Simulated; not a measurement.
**Geometry relaxation of InPH4O (charge −1)**

System: InPH4O, charge −1, multiplicity 2.
Method: PBE0/def2-SVP, UKS, core potentials def2-SVP.

The geometry comes from this level: PBE0-D4/def2-TZVP. Figures and captions count atoms from 1; the log counts them from 0 in places.

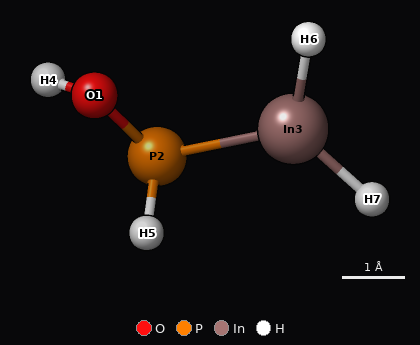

Figure 1. The structure as given in the input (ball-and-stick view, seen at a tilt; atoms are numbered from 1 in the order of the input). Sticks mark near contacts.

Input file
```yaml
crystal:
  periodic: [false, false, false]
  atoms:
    - symbol: O
      position_ang: [-1.844500, 0.146900, 0.079200]
    - symbol: P
      position_ang: [-0.622800, -0.370000, -0.935500]
    - symbol: In
      position_ang: [1.396900, 0.365900, 0.345900]
    - symbol: H
      position_ang: [-2.634300, 0.311800, -0.441900]
    - symbol: H
      position_ang: [-0.483700, -1.722100, -0.492200]
    - symbol: H
      position_ang: [1.278200, 1.623200, 1.518000]
    - symbol: H
      position_ang: [2.910100, -0.355700, -0.073500]
basis:
  gaussian:
    orbitals: def2-SVP
total_charge: -1
magnetization:
  spin_polarized: true
  initial_magnetization: 1
hamiltonian:
  xc: pbe0
relax: {}
```

Machine: 1 thread of Arm Neoverse V1, 24 GiB of memory available, shared host.

Launch command:
```bash
dft run job.yaml --threads 1 --pin off --max-ram 3480MiB --events-out events.jsonl --progress --plain --runs-dir runs
```

Log
```
The last accepted step is kept in runs//last_step.txt (removed where the run ends without a failure and the disk answers)
Functional definition: PBE0
  name "PBE0"
  parameter a = 0.25
  parameter kappa = 0.804
  parameter beta = 0.06672455060314922
  exchange = (1 - a)*pbe_x(kappa = kappa, mu = beta*pi^2/3) + a*exact_x
  correlation = pbe_c(beta = beta)
898 factors; integrals over basis functions are off by at most 3.4e-4 eV
mean field evaluation 1: about -16561.8367 eV, gradient 1.5e1 eV
mean field evaluation 2: about -16561.9459 eV, gradient 1.6e1 eV
mean field evaluation 4: about -16563.8527 eV, gradient 1.1e0 eV
mean field evaluation 8: about -16563.8589 eV, gradient 4.1e-2 eV
mean field evaluation 16: about -16563.8589 eV, gradient 7.2e-5 eV
mean field -16563.85889535 eV, -608.7105870173 hartree, gradient 2.6e-5 eV, S^2 0.754330; 0 other end points of the search recorded, 0 dependent functions left out
the calculation of the forces begins
reference -16563.85893174 eV, -608.7105883546 hartree; 25, 24 occupied and 53, 54 virtual orbitals, 898 factors
relax step   1: F+E_penalty+E_count = -16563.85889535 eV  Δ(F+E_penalty+E_count) = +0.000e0 eV  max|allowed force component| = 1.014e0 eV/Å  Δτ_max = 0.0000 Å  (29 SCF iters, accepted)
these checks for a lower state are left out or cut short: starts, cluster_reference, orbital_swaps, neighbouring_geometries, increment
898 factors; integrals over basis functions are off by at most 3.7e-4 eV
mean field -16563.93102716 eV, -608.7132378124 hartree, gradient 1.3e-5 eV, S^2 0.754568; 0 other end points of the search recorded, 0 dependent functions left out
[... from here on the field's lines of each further geometry are left out, up to the last ...]
relax step   2: F+E_penalty+E_count = -16563.93102716 eV  Δ(F+E_penalty+E_count) = -7.213e-2 eV  max|allowed force component| = 7.933e-1 eV/Å  Δτ_max = 0.1580 Å  (33 SCF iters, accepted)
relax step   3: F+E_penalty+E_count = -16564.11566602 eV  Δ(F+E_penalty+E_count) = -1.846e-1 eV  max|allowed force component| = 6.767e-1 eV/Å  Δτ_max = 0.1950 Å  (31 SCF iters, accepted)
relax step   4: F+E_penalty+E_count = -16564.26911039 eV  Δ(F+E_penalty+E_count) = -1.534e-1 eV  max|allowed force component| = 5.474e-1 eV/Å  Δτ_max = 0.1988 Å  (32 SCF iters, accepted)
relax step   5: F+E_penalty+E_count = -16564.29652317 eV  Δ(F+E_penalty+E_count) = -2.741e-2 eV  max|allowed force component| = 1.849e-1 eV/Å  Δτ_max = 0.0930 Å  (31 SCF iters, accepted)
relax step   6: F+E_penalty+E_count = -16564.30387927 eV  Δ(F+E_penalty+E_count) = -7.356e-3 eV  max|allowed force component| = 6.214e-2 eV/Å  Δτ_max = 0.0488 Å  (28 SCF iters, accepted)
relax step   7: F+E_penalty+E_count = -16564.31207761 eV  Δ(F+E_penalty+E_count) = -8.198e-3 eV  max|allowed force component| = 9.976e-2 eV/Å  Δτ_max = 0.2000 Å  (30 SCF iters, accepted)
relax step   8: F+E_penalty+E_count = -16564.31812827 eV  Δ(F+E_penalty+E_count) = -6.051e-3 eV  max|allowed force component| = 6.762e-2 eV/Å  Δτ_max = 0.1110 Å  (30 SCF iters, accepted)
relax step   9: F+E_penalty+E_count = -16564.31908120 eV  Δ(F+E_penalty+E_count) = -9.529e-4 eV  max|allowed force component| = 5.612e-2 eV/Å  Δτ_max = 0.0598 Å  (28 SCF iters, accepted)
relax step  10: F+E_penalty+E_count = -16564.31996152 eV  Δ(F+E_penalty+E_count) = -8.803e-4 eV  max|allowed force component| = 4.874e-2 eV/Å  Δτ_max = 0.0508 Å  (27 SCF iters, accepted)
relax step  11: F+E_penalty+E_count = -16564.32015540 eV  Δ(F+E_penalty+E_count) = -1.939e-4 eV  max|allowed force component| = 2.832e-2 eV/Å  Δτ_max = 0.0334 Å  (28 SCF iters, accepted)
the calculation of the forces begins
reference -16564.32079840 eV, -608.7275616414 hartree; 25, 24 occupied and 53, 54 virtual orbitals, 898 factors
relax step  12: F+E_penalty+E_count = -16564.32076277 eV  Δ(F+E_penalty+E_count) = -6.074e-4 eV  max|allowed force component| = 8.510e-3 eV/Å  Δτ_max = 0.0128 Å  (26 SCF iters, accepted)
898 factors; integrals over basis functions are off by at most 4.0e-4 eV
mean field evaluation 96: about -16564.3207 eV, gradient 2.4e-2 eV
```

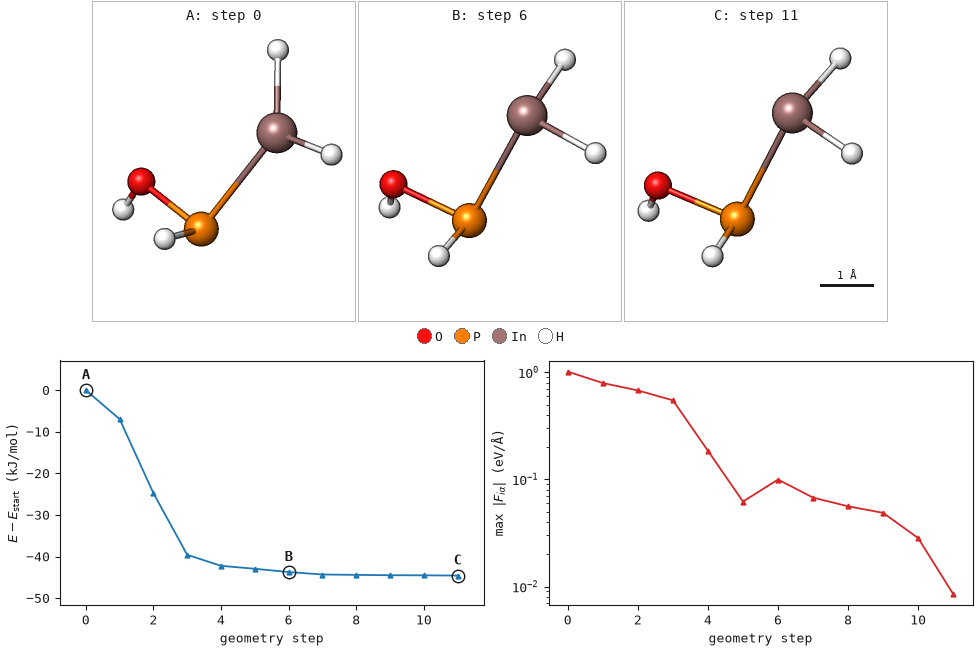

Figure 2. Frames of the relaxation (ball-and-stick view, seen at a tilt) above the curves, on which the letters mark them (the first geometry is step 0 here and step 1 in the log).

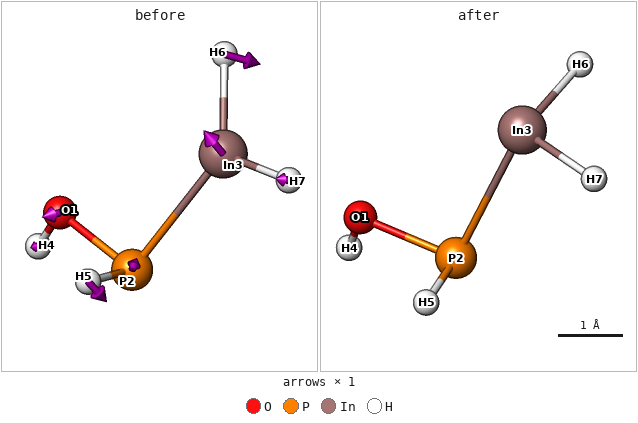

Figure 3. Before (left) and after (right) the relaxation, at one scale (ball-and-stick view, seen at a tilt). The pink arrows give the displacements, at true length. Over 11 geometry steps the energy falls by 44.6 kJ/mol. The largest force component goes from 1 to 0.0085 eV/Å. The atom that moves furthest after the best rigid fit is H6 (0.63 Å). By element the largest moves are H 0.63 Å, In 0.54 Å, O 0.34 Å, P 0.24 Å. Among the contacts that change: P2–In3 2.503 → 2.620 Å, In3–H6 1.723 → 1.798 Å, In3–H7 1.728 → 1.800 Å, O1–P2 1.670 → 1.723 Å. Among the angles that change: P2–In3–H7 117.4° → 104.6°, P2–In3–H6 120.5° → 108.2°, H6–In3–H7 122.0° → 110.6°. (Atoms are counted from 1 in the order of the input.)

```
mean field -16564.32076277 eV, -608.7275603319 hartree, gradient 1.1e-5 eV, S^2 0.752881; 1 other end points of the search recorded, 0 dependent functions left out
the calculation of the forces begins
reference -16564.32079840 eV, -608.7275616414 hartree; 25, 24 occupied and 53, 54 virtual orbitals, 898 factors
Total energy: -16564.32079840 eV, -608.7275616414 hartree
Atom 0 at    -2.000725    -0.141552     0.183794 Å, force    -0.004831     0.007672     0.003183 eV/Å
Atom 1 at    -0.610267    -0.150179    -0.832859 Å, force    -0.002262    -0.008510     0.000422 eV/Å
Atom 2 at     1.361938     0.208496     0.853591 Å, force    -0.005251    -0.000857    -0.002403 eV/Å
Atom 3 at    -2.709055     0.190542    -0.375447 Å, force     0.004197    -0.002306     0.001517 eV/Å
Atom 4 at    -0.424273    -1.576163    -0.952337 Å, force     0.005582     0.003635    -0.004045 eV/Å
Atom 5 at     1.586445     1.976599     1.088793 Å, force     0.001046     0.000972     0.000495 eV/Å
Atom 6 at     2.795837    -0.507742     0.034466 Å, force     0.001519    -0.000607     0.000830 eV/Å
Dipole moment:    -0.404213    -0.062848    -0.159975 e Å
```

Trajectory as extended XYZ (Å, eV, eV/Å), 12 frames, from step=1 to step=12
```
7
Properties=species:S:1:pos:R:3:forces:R:3 step=1 energy=-16563.85890
O    -1.8445    0.1469    0.0792   -0.8527   0.3167   0.8736
P    -0.6228   -0.3700   -0.9355    0.3488  -0.1966  -1.0139
In    1.3969    0.3659    0.3459    0.3638   0.0922   0.3570
H    -2.6343    0.3118   -0.4419    0.0579  -0.0324  -0.1437
H    -0.4837   -1.7221   -0.4922   -0.0849  -0.3142  -0.0274
H     1.2782    1.6232    1.5180   -0.0449   0.2451   0.0694
H     2.9101   -0.3557   -0.0735    0.2121  -0.1109  -0.1150
7
Properties=species:S:1:pos:R:3:forces:R:3 step=2 energy=-16563.93103
O    -1.9324    0.0613    0.0997   -0.7933   0.2966   0.2907
P    -0.6359   -0.3709   -0.8950    0.4107  -0.1338  -0.5478
In    1.4835    0.3801    0.4295   -0.1273  -0.2809   0.2722
H    -2.6611    0.3426   -0.4775    0.4927  -0.1616   0.2034
H    -0.5825   -1.7884   -0.5962    0.0970   0.1390   0.0168
H     1.3338    1.7428    1.5233    0.0402   0.0033  -0.2057
H     2.9944   -0.3675   -0.0838   -0.1199   0.1374  -0.0295
7
Properties=species:S:1:pos:R:3:forces:R:3 step=3 energy=-16564.11567
O    -1.9295    0.0456    0.1134   -0.6767   0.2903  -0.0622
P    -0.6332   -0.3677   -0.9142    0.2496  -0.1201  -0.2662
In    1.4514    0.2587    0.5787   -0.1721  -0.4856   0.5609
H    -2.6463    0.3653   -0.4636    0.5476  -0.2347   0.3156
H    -0.5869   -1.7982   -0.6472    0.0911   0.2873  -0.0396
H     1.3532    1.8144    1.4477    0.0567   0.0286  -0.3701
H     2.9912   -0.3181   -0.1148   -0.0962   0.2341  -0.1384
7
Properties=species:S:1:pos:R:3:forces:R:3 step=4 energy=-16564.26911
O    -1.9345    0.0398    0.1178   -0.5474   0.2495  -0.1998
P    -0.6184   -0.3461   -0.9091    0.2737  -0.2082   0.1012
In    1.4278    0.1313    0.7295   -0.0477  -0.0217   0.1233
H    -2.6369    0.3704   -0.4673    0.4285  -0.2051   0.3015
H    -0.5765   -1.7812   -0.6701    0.0031   0.2326  -0.1250
H     1.3739    1.8360    1.3504    0.0134  -0.1285  -0.1922
H     2.9646   -0.2502   -0.1511   -0.1236   0.0813  -0.0089
7
Properties=species:S:1:pos:R:3:forces:R:3 step=5 energy=-16564.29652
O    -1.9632    0.0319    0.1128   -0.0239   0.0107   0.0399
P    -0.5846   -0.3266   -0.8531    0.0284  -0.0656   0.0646
In    1.4287    0.0790    0.8063    0.0670   0.1849  -0.0432
H    -2.6277    0.3692   -0.4959    0.0831  -0.0291  -0.0066
H    -0.5637   -1.7609   -0.6789   -0.0326   0.0394  -0.0847
H     1.3872    1.8248    1.2976   -0.0029  -0.1159  -0.0337
H     2.9232   -0.2173   -0.1887   -0.1191  -0.0244   0.0637
7
Properties=species:S:1:pos:R:3:forces:R:3 step=6 energy=-16564.30388
O    -1.9386    0.0207    0.1291   -0.0276  -0.0222   0.0209
P    -0.5691   -0.3349   -0.8513   -0.0099   0.0325   0.0621
In    1.4171    0.1016    0.8193    0.0389   0.0402  -0.0525
H    -2.5960    0.3790   -0.4735    0.0098  -0.0027  -0.0230
H    -0.5735   -1.7726   -0.7253    0.0138   0.0123  -0.0236
H     1.3726    1.8447    1.2803   -0.0066  -0.0462  -0.0314
H     2.8874   -0.2385   -0.1787   -0.0183  -0.0139   0.0474
7
Properties=species:S:1:pos:R:3:forces:R:3 step=7 energy=-16564.31208
O    -1.9897   -0.0918    0.1769    0.0409   0.0314  -0.0691
P    -0.5943   -0.2381   -0.8236    0.0277  -0.0998  -0.0649
In    1.3992    0.1406    0.8287    0.0208  -0.0090   0.0369
H    -2.6269    0.3366   -0.4023   -0.0506  -0.0132   0.0781
H    -0.5073   -1.6784   -0.8798   -0.0012   0.0421  -0.0051
H     1.4194    1.9080    1.1351    0.0370   0.0415   0.0186
H     2.8996   -0.3768   -0.0348   -0.0746   0.0069   0.0055
7
Properties=species:S:1:pos:R:3:forces:R:3 step=8 energy=-16564.31813
O    -1.9810   -0.1188    0.1737   -0.0184  -0.0153   0.0213
P    -0.5915   -0.2069   -0.8399    0.0150   0.0523   0.0395
In    1.3744    0.1820    0.8593   -0.0438  -0.0145  -0.0676
H    -2.6645    0.2749   -0.3754   -0.0070  -0.0036  -0.0267
H    -0.4604   -1.6402   -0.9238    0.0085  -0.0120   0.0147
H     1.5059    1.9565    1.1190    0.0096  -0.0020   0.0059
H     2.8169   -0.4475   -0.0128    0.0362  -0.0048   0.0131
7
Properties=species:S:1:pos:R:3:forces:R:3 step=9 energy=-16564.31908
O    -2.0046   -0.1293    0.1761    0.0121   0.0161   0.0186
P    -0.6108   -0.1724   -0.8357   -0.0056  -0.0248  -0.0267
In    1.3767    0.1923    0.8346   -0.0338   0.0045   0.0561
H    -2.7022    0.2288   -0.3813    0.0387  -0.0136   0.0028
H    -0.4421   -1.6026   -0.9249   -0.0028   0.0087  -0.0184
H     1.5474    1.9600    1.1107    0.0136   0.0034  -0.0124
H     2.8354   -0.4768    0.0204   -0.0222   0.0057  -0.0200
7
Properties=species:S:1:pos:R:3:forces:R:3 step=10 energy=-16564.31996
O    -1.9979   -0.1445    0.1849   -0.0071   0.0050  -0.0268
P    -0.6061   -0.1557   -0.8308    0.0235  -0.0010   0.0329
In    1.3616    0.1995    0.8635   -0.0150   0.0197  -0.0487
H    -2.6964    0.2111   -0.3722   -0.0133  -0.0094   0.0130
H    -0.4185   -1.5806   -0.9519   -0.0166  -0.0112  -0.0043
H     1.5653    1.9726    1.0805    0.0124   0.0038   0.0223
H     2.7919   -0.5024    0.0260    0.0161  -0.0068   0.0115
7
Properties=species:S:1:pos:R:3:forces:R:3 step=11 energy=-16564.32016
O    -2.0033   -0.1401    0.1819    0.0152  -0.0079   0.0258
P    -0.6140   -0.1578   -0.8358    0.0041   0.0191  -0.0173
In    1.3658    0.2140    0.8450   -0.0235  -0.0283   0.0233
H    -2.7120    0.1936   -0.3756    0.0060   0.0025  -0.0134
H    -0.4327   -1.5848   -0.9536    0.0105   0.0121   0.0132
H     1.5912    1.9793    1.1004   -0.0068  -0.0049  -0.0223
H     2.8049   -0.5042    0.0376   -0.0055   0.0074  -0.0094
7
Properties=species:S:1:pos:R:3:forces:R:3 step=12 energy=-16564.32076
O    -2.0007   -0.1416    0.1838   -0.0048   0.0077   0.0032
P    -0.6103   -0.1502   -0.8329   -0.0023  -0.0085   0.0004
In    1.3619    0.2085    0.8536   -0.0053  -0.0009  -0.0024
H    -2.7091    0.1905   -0.3754    0.0042  -0.0023   0.0015
H    -0.4243   -1.5762   -0.9523    0.0056   0.0036  -0.0040
H     1.5864    1.9766    1.0888    0.0010   0.0010   0.0005
H     2.7958   -0.5077    0.0345    0.0015  -0.0006   0.0008
```

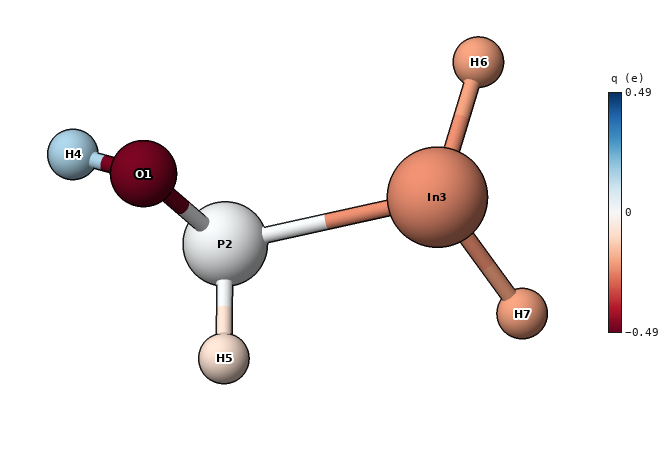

Figure 4. Mulliken charges, as the colour of each atom (ball-and-stick view, seen on its broad side; atoms are numbered from 1 in the order of the input). By element: O −0.47, P +0.01, In −0.23 and H −0.20 to +0.16 e.

Results in brief

| quantity | value |
| --- | --- |
| outcome | converged |
| total energy | −608.727562 hartree |
| basis functions | 78 |
| largest force | 0.010 eV/Å |
| ⟨S²⟩ | 0.753 |
| SCF solution under orbital rotations | stable |
| wall time | 64 s |
| peak memory | 0.22 GiB |
